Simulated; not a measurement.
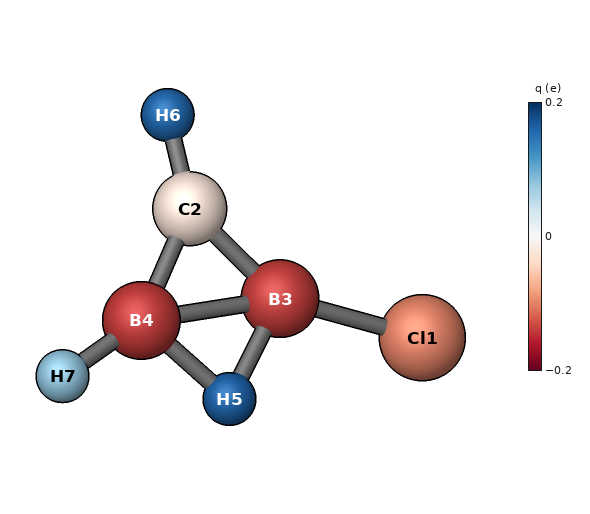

Atoms are coloured by their Mulliken charges. Computed geometry: PBE0-D4/def2-TZVP optimisation. No frequency run is at hand to confirm it as a minimum. Method: RKS PBE0-D4/def2-TZVP.

List the Mulliken charges.

```
atom  value (e)
 Cl1      −0.10
  C2      −0.02
  B3      −0.14
  B4      −0.14
  H5       0.16
  H6       0.16
  H7       0.08
```

Mulliken values depend strongly on the basis set and can even reverse the polarity of a bond.

The PBE0-D4/def2-TZVP run behind this (7 atoms in its input) took 13 s of wall time on 2 threads of Arm Neoverse V2. The host was shared, and the program was a development build.
